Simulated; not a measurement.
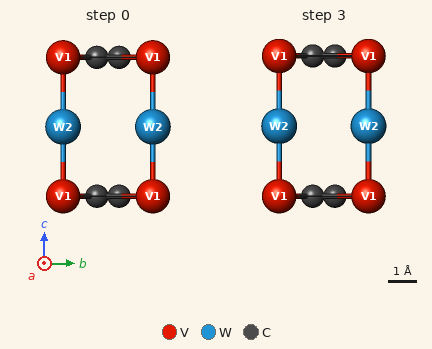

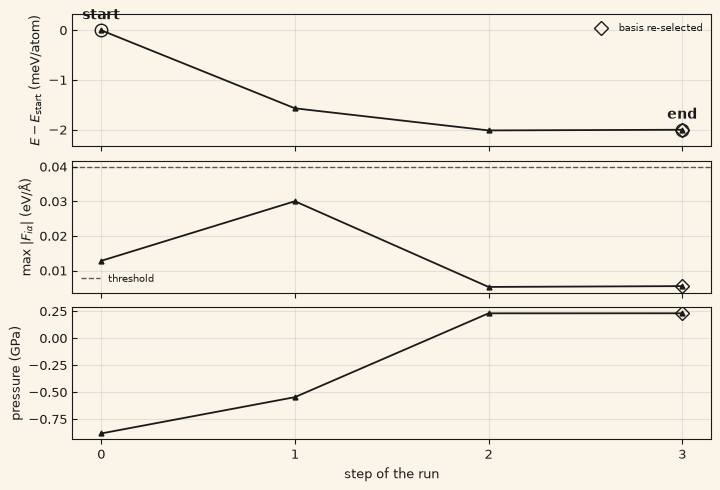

First and last geometry of a relaxation of crystalline VWC₂ (a generated structure, set up in Cmmm) (coarse preliminary run), with the history of the run. Style: ball-and-stick. Shown: the cell of the calculation, along the a axis.

All numbers below come from DFT PBE, scalar-relativistic, plane waves, PAW. Settings: plane-wave cutoff 420 eV; k-point mesh 6 × 6 × 4; occupations gaussian; smearing width 0.1 eV; no spin polarisation; cell and atoms relaxed; force threshold 0.04 eV/Å; at most 70 steps.

What do the curves and the structures tell?

It converged. No atom moves by more than 0.005 Å relative to the cell. Cell: a = b 3.329 → 3.308 Å (−0.6 %), c 4.987 → 5.037 Å (+1.0 %), γ 104.3° → 104.1°. Volume −0.2 %. Among the contacts that change: V–W 2.493 → 2.518 Å, C–V 1.978 → 1.960 Å, C–V 2.143 → 2.135 Å. The space group stays Cmmm (No. 65). The energy falls by 2.0 meV per atom in 2 accepted moves (3 points after the start). The largest force component goes from 0.013 to 0.0055 eV/Å. The pressure goes from −0.88 to 0.23 GPa. The SCF was repeated once at an unchanged geometry on a basis and grid sized afresh for the cell, which shifted the energy by less than 0.05 meV per atom at most. Cost: 9.6 s on 1 thread of Intel(R) Xeon(R) Platinum 8375C CPU @ 2.90GHz (Ice Lake), on a shared host, peak memory 0.43 GiB.
